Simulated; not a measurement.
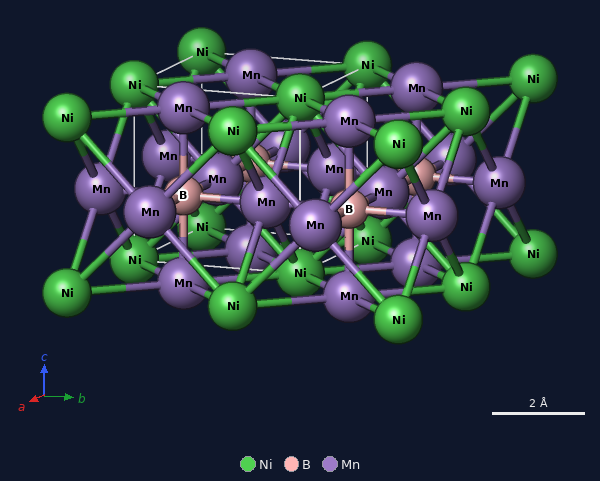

Fig. 1: The structure as given in the input (ball-and-stick view of the cell of the calculation, repeated 2 × 2 × 1, seen slightly off an axis).

Mn3NiB: single-point calculation (part 1 of 2)

- system: Mn3NiB (Pm-3m, 5 atoms in the cell)
- method: DFT PBE, scalar-relativistic, plane waves, PAW, spin-polarised

The structure was built on a prototype by a generator; it need not be a known phase. It belongs to a series of runs on one base structure; here: small parallel starting moments. Figures and captions count atoms from 1; the log counts them from 0 in places.

## What the program printed
```
Engine: dft, x86_64-unknown-linux-gnu
Pseudopotentials: kind: paw
Pseudopotential: Ni, paw, valence charge 18, recommended cutoff 420 eV (normal), Ni.paw
Pseudopotential: B, paw, valence charge 3, recommended cutoff 420 eV (normal), B.paw
Pseudopotential: Mn, paw, valence charge 15, recommended cutoff 420 eV (normal), Mn.paw
Functional definition: PBE
  parameter kappa = 0.804
  parameter beta = 0.06672455060314922
  exchange = pbe_x(kappa = kappa, mu = beta*pi^2/3)
  correlation = pbe_c(beta = beta)
Crystal: 5 atoms, lattice volume = 58.887 Å³
Basis set: ecut = 420 eV, 1189 PW (Γ), exchange–correlation on 54×54×54 points (8 copies of the dense FFT grid, shifted against one another)
Bands: 41, of which v1, the nominal top of the filled ones, is band 33 counted from 1 (32 counted from 0)
Symmetry: 48 space group operations
Space group: Pm-3m (ITA 221), of the structure as read, at distance tolerance 3.9e-5 Å
Magnetic group: BNS 221.92 (UNI 1594), of the structure as read, at distance tolerance 3.9e-5 Å
k-points: 56 of 1000
Non-local potential: Ni, projectors of the file, l = 0: 3, l = 1: 2, l = 2: 3, l = 3: 1
Non-local potential: B, projectors of the file, l = 0: 2, l = 1: 2, l = 2: 1
Non-local potential: Mn, projectors of the file, l = 0: 3, l = 1: 2, l = 2: 3, l = 3: 1
PAW form: soft (Blöchl's): semilocal exchange-correlation on the pseudo side does not see the compensation charge
PAW one-centre angular grid: Ni, 590 points (default); XC on 64 Gauss nodes
PAW one-centre angular grid: B, 110 points (default); XC on 64 Gauss nodes
PAW one-centre angular grid: Mn, 590 points (default); XC on 64 Gauss nodes
Initial density: superposition of atomic densities (chi_scale 0.1, normalization cell)
Starting moments: Σ|m| = 2 μB on 4 of 5 sites
Initial wavefunctions: pseudopotential atomic-orbital guess
Functional: x = pbe(κ = 0.804, μ = 0.2195149727645171), c = pbe(β = 0.06672455060314922)
SCF iter   1: F=—  HF=-17693.730988 eV  |F-HF|=—  |Δ(HF+E_count)|=         —  Δρ=8.76e-2 (↑7.60e-2 ↓8.76e-2)  dr2=1.69e1  dr2_m=5.77e-2  M=1.961 μB ∫|m|=1.983 μB  β_m=0.30  ethr=3.10e-3  ⟨swp⟩=4.6  Hψ=13966  notcnv=0
preconditioner: auto → Kerker (q_TF=auto, 2.781 Å⁻¹)  [metal: Δε(μ)=0.004 eV  Ē_g=4.343 eV  σ=0.100 eV  W_gap=0.02  n_scr=18 (ndim 8)  ℏωp=28.2 eV  f_vac=0.000  D(μ)=7.24/eV (n_scr^D=92)]
spin=Collinear: Kerker preconditioning applied to the charge; magnetization (m = ρ↑ − ρ↓) channel mixes plain (no charge-response kernel on spin).
SCF iter   2: F=—  HF=-17692.753292 eV  |F-HF|=—  |Δ(HF+E_count)|=   9.78e-1  Δρ=2.27e-1 (↑1.45e-1 ↓2.27e-1)  dr2=8.59e1  dr2_m=1.06e0  M=2.422 μB ∫|m|=2.504 μB  β_m=0.30  ethr=3.10e-3  ⟨swp⟩=3.2  Hψ=9616  notcnv=0  defer=116
SCF iter   3: F=—  HF=-17692.253721 eV  |F-HF|=—  |Δ(HF+E_count)|=   5.00e-1  Δρ=1.29e-1 (↑7.40e-2 ↓1.29e-1)  dr2=1.91e1  dr2_m=4.85e-1  M=2.014 μB ∫|m|=2.076 μB  β_m=0.30  ethr=3.10e-3  ⟨swp⟩=3.3  Hψ=10097  notcnv=0  defer=104
SCF iter   4: F=—  HF=-17690.716874 eV  |F-HF|=—  |Δ(HF+E_count)|=    1.54e0  Δρ=6.66e-2 (↑3.43e-2 ↓6.66e-2)  dr2=4.54e0  dr2_m=2.00e-1  M=2.172 μB ∫|m|=2.269 μB  β_m=0.30  ethr=3.10e-3  ⟨swp⟩=2.5  Hψ=7753  notcnv=0  defer=98
SCF iter   5: F=—  HF=-17690.451454 eV  |F-HF|=—  |Δ(HF+E_count)|=   2.65e-1  Δρ=3.00e-2 (↑3.00e-2 ↓1.72e-2)  dr2=9.29e-1  dr2_m=8.44e-2  M=2.355 μB ∫|m|=2.484 μB  β_m=0.30  ethr=3.10e-3  ⟨swp⟩=2.3  Hψ=7161  notcnv=0  defer=100
SCF iter   6: F=—  HF=-17690.427383 eV  |F-HF|=—  |Δ(HF+E_count)|=   2.41e-2  Δρ=2.44e-2 (↑1.12e-2 ↓2.44e-2)  dr2=3.02e-1  dr2_m=1.21e-1  M=2.407 μB ∫|m|=2.554 μB  β_m=0.30  ethr=1.41e-3  ⟨swp⟩=2.3  Hψ=6128  notcnv=0  defer=87
SCF iter   7: F=—  HF=-17690.422964 eV  |F-HF|=—  |Δ(HF+E_count)|=   4.42e-3  Δρ=1.71e-2 (↑1.10e-2 ↓1.71e-2)  dr2=3.42e-2  dr2_m=1.03e-1  M=2.523 μB ∫|m|=2.689 μB  β_m=0.30  ethr=4.58e-4  ⟨swp⟩=1.8  Hψ=4863  notcnv=0  defer=86
SCF iter   8: F=—  HF=-17690.437197 eV  |F-HF|=—  |Δ(HF+E_count)|=   1.42e-2  Δρ=1.71e-2 (↑1.71e-2 ↓1.21e-2)  dr2=5.13e-2  dr2_m=1.05e-1  M=2.673 μB ∫|m|=2.856 μB  β_m=0.30  ethr=5.19e-5  ⟨swp⟩=2.3  Hψ=6815  notcnv=0  defer=86
SCF iter   9: F=—  HF=-17690.449756 eV  |F-HF|=—  |Δ(HF+E_count)|=   1.26e-2  Δρ=1.64e-2 (↑1.64e-2 ↓1.34e-2)  dr2=2.07e-2  dr2_m=1.15e-1  M=2.817 μB ∫|m|=3.017 μB  β_m=0.30  ethr=5.19e-5  ⟨swp⟩=1.0  Hψ=4633  notcnv=0  defer=85
SCF iter  10: F=—  HF=-17690.464152 eV  |F-HF|=—  |Δ(HF+E_count)|=   1.44e-2  Δρ=1.87e-2 (↑1.27e-2 ↓1.87e-2)  dr2=5.62e-2  dr2_m=1.24e-1  M=2.954 μB ∫|m|=3.169 μB  β_m=0.30  ethr=3.14e-5  ⟨swp⟩=1.6  Hψ=5605  notcnv=0  defer=85
SCF iter  11: F=—  HF=-17690.478065 eV  |F-HF|=—  |Δ(HF+E_count)|=   1.39e-2  Δρ=1.66e-2 (↑1.61e-2 ↓1.66e-2)  dr2=5.43e-3  dr2_m=1.43e-1  M=3.142 μB ∫|m|=3.373 μB  β_m=0.30  ethr=3.14e-5  ⟨swp⟩=1.4  Hψ=5373  notcnv=0  defer=85
SCF iter  12: F=—  HF=-17690.495558 eV  |F-HF|=—  |Δ(HF+E_count)|=   1.75e-2  Δρ=1.76e-2 (↑1.76e-2 ↓1.75e-2)  dr2=7.70e-3  dr2_m=1.63e-1  M=3.341 μB ∫|m|=3.588 μB  β_m=0.30  ethr=8.23e-6  ⟨swp⟩=1.9  Hψ=5726  notcnv=0  defer=85
SCF iter  13: F=—  HF=-17690.515875 eV  |F-HF|=—  |Δ(HF+E_count)|=   2.03e-2  Δρ=2.01e-2 (↑2.01e-2 ↓1.82e-2)  dr2=7.71e-3  dr2_m=1.93e-1  M=3.567 μB ∫|m|=3.831 μB  β_m=0.30  ethr=8.23e-6  ⟨swp⟩=1.9  Hψ=5994  notcnv=0  defer=82
SCF iter  14: F=—  HF=-17690.539317 eV  |F-HF|=—  |Δ(HF+E_count)|=   2.34e-2  Δρ=2.22e-2 (↑2.22e-2 ↓1.92e-2)  dr2=1.02e-2  dr2_m=2.25e-1  M=3.812 μB ∫|m|=4.093 μB  β_m=1.00  ethr=8.23e-6  ⟨swp⟩=2.0  Hψ=5942  notcnv=0  defer=82
SCF iter  15: F=—  HF=-17690.554371 eV  |F-HF|=—  |Δ(HF+E_count)|=   1.51e-2  Δρ=1.71e-2 (↑1.71e-2 ↓1.20e-2)  dr2=2.80e-2  dr2_m=9.45e-2  M=4.265 μB ∫|m|=4.588 μB  β_m=0.30  ethr=8.23e-6  ⟨swp⟩=2.0  Hψ=8130  notcnv=0  defer=82
Mixer restart at iter 15: flushing history
spin-set hold released at iteration 15 (site moments' squared step at or under half its running peak, from the soft ceiling on): the magnetisation degrees of freedom join the quasi-Newton model from the next iteration; the mixer history was flushed
SCF iter  16: F=—  HF=-17690.600728 eV  |F-HF|=—  |Δ(HF+E_count)|=   4.64e-2  Δρ=1.87e-2 (↑1.87e-2 ↓1.59e-2)  dr2=1.69e-2  dr2_m=1.46e-1  M=4.511 μB ∫|m|=4.855 μB  β_m=0.65  ethr=8.23e-6  ⟨swp⟩=2.1  Hψ=7733  notcnv=0  defer=77
SCF iter  17: F=—  HF=-17690.658905 eV  |F-HF|=—  |Δ(HF+E_count)|=   5.82e-2  Δρ=2.07e-2 (↑2.02e-2 ↓2.07e-2)  dr2=8.19e-3  dr2_m=2.17e-1  M=4.838 μB ∫|m|=5.214 μB  β_m=0.82  ethr=8.23e-6  ⟨swp⟩=2.2  Hψ=8733  notcnv=0  defer=77
SCF iter  18: F=—  HF=-17690.743637 eV  |F-HF|=—  |Δ(HF+E_count)|=   8.47e-2  Δρ=2.54e-2 (↑2.54e-2 ↓2.25e-2)  dr2=9.42e-2  dr2_m=2.80e-1  M=5.385 μB ∫|m|=5.821 μB  β_m=0.41  ethr=8.23e-6  ⟨swp⟩=2.2  Hψ=8318  notcnv=0  defer=77
SCF iter  19: F=—  HF=-17690.822322 eV  |F-HF|=—  |Δ(HF+E_count)|=   7.87e-2  Δρ=2.11e-2 (↑1.95e-2 ↓2.11e-2)  dr2=2.54e-2  dr2_m=2.11e-1  M=5.916 μB ∫|m|=6.418 μB  β_m=0.06  ethr=8.23e-6  ⟨swp⟩=2.4  Hψ=8896  notcnv=0  defer=74
SCF iter  20: F=—  HF=-17690.807404 eV  |F-HF|=—  |Δ(HF+E_count)|=   1.49e-2  Δρ=1.31e-2 (↑1.26e-2 ↓1.31e-2)  dr2=3.05e-2  dr2_m=5.97e-2  M=6.140 μB ∫|m|=6.671 μB  β_m=0.18  ethr=8.23e-6  ⟨swp⟩=2.0  Hψ=8439  notcnv=0  defer=73
SCF iter  21: F=—  HF=-17691.031732 eV  |F-HF|=—  |Δ(HF+E_count)|=   2.24e-1  Δρ=1.94e-2 (↑9.68e-3 ↓1.94e-2)  dr2=2.84e-1  dr2_m=4.80e-2  M=7.637 μB ∫|m|=8.371 μB  β_m=0.63  ethr=8.23e-6  ⟨swp⟩=3.3  Hψ=10714  notcnv=0  defer=73
SCF iter  22: F=—  HF=-17691.005163 eV  |F-HF|=—  |Δ(HF+E_count)|=   2.66e-2  Δρ=1.76e-2 (↑1.49e-2 ↓1.76e-2)  dr2=1.00e-1  dr2_m=1.12e-1  M=8.221 μB ∫|m|=9.078 μB  β_m=0.81  ethr=8.23e-6  ⟨swp⟩=2.1  Hψ=9928  notcnv=0  defer=132
SCF iter  23: F=—  HF=-17691.018859 eV  |F-HF|=—  |Δ(HF+E_count)|=   1.37e-2  Δρ=1.64e-2 (↑1.59e-2 ↓1.64e-2)  dr2=1.81e-1  dr2_m=8.79e-2  M=8.284 μB ∫|m|=9.160 μB  β_m=0.91  ethr=8.23e-6  ⟨swp⟩=2.0  Hψ=8855  notcnv=0  defer=131
SCF iter  24: F=—  HF=-17691.049129 eV  |F-HF|=—  |Δ(HF+E_count)|=   3.03e-2  Δρ=1.29e-2 (↑8.67e-3 ↓1.29e-2)  dr2=1.27e-1  dr2_m=3.36e-2  M=7.594 μB ∫|m|=8.358 μB  β_m=0.95  ethr=8.23e-6  ⟨swp⟩=2.8  Hψ=9462  notcnv=0  defer=131
SCF iter  25: F=—  HF=-17691.057482 eV  |F-HF|=—  |Δ(HF+E_count)|=   8.35e-3  Δρ=1.13e-2 (↑7.57e-3 ↓1.13e-2)  dr2=6.12e-2  dr2_m=3.29e-2  M=7.985 μB ∫|m|=8.856 μB  β_m=0.98  ethr=8.23e-6  ⟨swp⟩=2.0  Hψ=8617  notcnv=0  defer=134
SCF iter  26: F=—  HF=-17691.054877 eV  |F-HF|=—  |Δ(HF+E_count)|=   2.60e-3  Δρ=8.67e-3 (↑8.67e-3 ↓6.11e-3)  dr2=1.87e-2  dr2_m=2.42e-2  M=7.712 μB ∫|m|=8.510 μB  β_m=0.93  ethr=8.23e-6  ⟨swp⟩=2.6  Hψ=8903  notcnv=0  defer=120
SCF iter  27: F=—  HF=-17691.062057 eV  |F-HF|=—  |Δ(HF+E_count)|=   7.18e-3  Δρ=1.62e-3 (↑1.12e-3 ↓1.62e-3)  dr2=3.65e-3  dr2_m=1.73e-4  M=7.966 μB ∫|m|=8.827 μB  β_m=0.96  ethr=8.23e-6  ⟨swp⟩=2.2  Hψ=7800  notcnv=0  defer=120
SCF iter  28: F=—  HF=-17691.061981 eV  |F-HF|=—  |Δ(HF+E_count)|=   7.59e-5  Δρ=8.52e-4 (↑4.62e-4 ↓8.52e-4)  dr2=7.65e-4  dr2_m=6.91e-5  M=7.954 μB ∫|m|=8.813 μB  β_m=0.88  ethr=5.53e-6  ⟨swp⟩=1.0  Hψ=4466  notcnv=0  defer=120
SCF iter  29: F=—  HF=-17691.061987 eV  |F-HF|=—  |Δ(HF+E_count)|=   5.39e-6  Δρ=1.04e-4 (↑7.24e-5 ↓1.04e-4)  dr2=3.74e-6  dr2_m=2.86e-6  M=7.937 μB ∫|m|=8.793 μB  β_m=0.94  ethr=1.16e-6  ⟨swp⟩=1.2  Hψ=4489  notcnv=0  defer=120
SCF iter  30: F=—  HF=-17691.061942 eV  |F-HF|=—  |Δ(HF+E_count)|=   4.48e-5  Δρ=6.04e-5 (↑5.57e-5 ↓6.04e-5)  dr2=3.64e-6  dr2_m=8.88e-7  M=7.935 μB ∫|m|=8.791 μB  β_m=0.92  ethr=5.67e-9  ⟨swp⟩=2.0  Hψ=6206  notcnv=0  defer=120
SCF iter  31: F=—  HF=-17691.061942 eV  |F-HF|=—  |Δ(HF+E_count)|=  4.51e-10  Δρ=2.33e-5 (↑1.87e-5 ↓2.33e-5)  dr2=9.25e-7  dr2_m=5.42e-9  M=7.935 μB ∫|m|=8.790 μB  β_m=0.90  ethr=5.52e-9  ⟨swp⟩=1.9  Hψ=5534  notcnv=0  defer=120
SCF iter  32: F=-17691.061942 eV  HF=-17691.061942 eV  |F-HF|=1.20e-9  |Δ(HF+E_count)|=   3.34e-8  Δρ=2.64e-6 (↑1.39e-6 ↓2.64e-6)  dr2=1.83e-9  dr2_m=1.71e-9  M=7.935 μB ∫|m|=8.790 μB  ethr=1.52e-10  ⟨swp⟩=6.3  Hψ=17895  notcnv=0
SCF 1 converged in 32 iterations: F = -17691.061942 eV  dr2 = 1.83e-9
  greatest PAW one-centre occupation: 1.001 electrons in one spin orbital (limit 2), on the Ni atom at site 0 (counted from 0), in its partial waves of l = 1
```

Timing: the PBE single point behind this (5 atoms in its input) took 84 s of wall time on one thread of Intel Xeon at 2.5 GHz (Skylake/Cascade Lake), with a peak memory of 0.5 GiB. The command was `dft run input.yaml --threads 1 --pin off --max-ram 2560MiB --backend cpu --events-out ev --progress --plain --runs-dir out`. The host was shared, so the time is rough. The program was a development build.
